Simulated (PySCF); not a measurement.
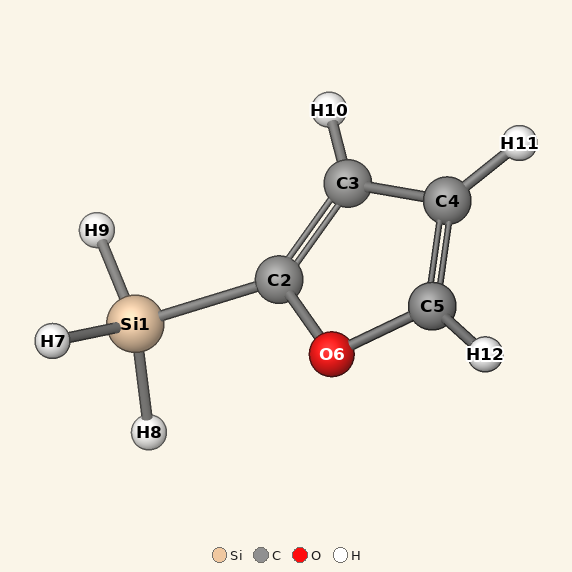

Computed geometry: GFN2-xTB optimisation. No frequency run is at hand to confirm it as a minimum. Properties computed with B3LYP/pcJ-1 indirect spin-spin coupling, non-relativistic, gas phase (PySCF 2.14.0). Isotopes: 13C, 1H, 17O, 29Si.

Give the spin–spin coupling constants of these pairs, with the number of bonds between them: Si1/H8, Si1/H9, Si1/C2, Si1/H7, Si1/C3, Si1/C5.

| pair | bonds apart | J (Hz) |
| --- | --- | --- |
| Si1, H8 | 1 | −219.8 |
| Si1, H9 | 1 | −214.6 |
| Si1, C2 | 1 | −84.9 |
| Si1, H7 | 1 | −219.8 |
| Si1, C3 | 2 | −11.0 |
| Si1, C5 | 3 | −4.6 |

The geometry is semi-empirical. Around Si such bond lengths and angles can be off by a tenth of an ångström or more and by several degrees, and values that hang on the shape move with them.

Time and hardware: the B3LYP/pcJ-1 indirect spin-spin coupling run behind this (12 atoms in its input) took 38 s of wall time on one thread (processor not recorded).
